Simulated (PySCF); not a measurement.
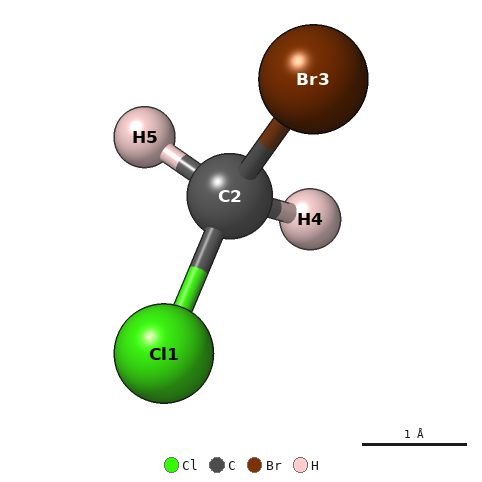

Atoms carry their numbers in the input. Computed geometry: PBE0-D3(BJ)/def2-SVP optimisation. No frequency run is at hand to confirm it as a minimum.

Give these bond angles: Cl1–C2–Br3, Cl1–C2–H4, Br3–C2–H4, H4–C2–H5.

| angle | degrees |
| --- | --- |
| Cl1–C2–Br3 | 113.7 |
| Cl1–C2–H4 | 108.9 |
| Br3–C2–H4 | 107.2 |
| H4–C2–H5 | 111.0 |

Time and hardware: the PBE0-D3(BJ)/def2-SVP geometry optimisation behind this (5 atoms in its input) took 8.6 s of wall time on one thread (processor not recorded).
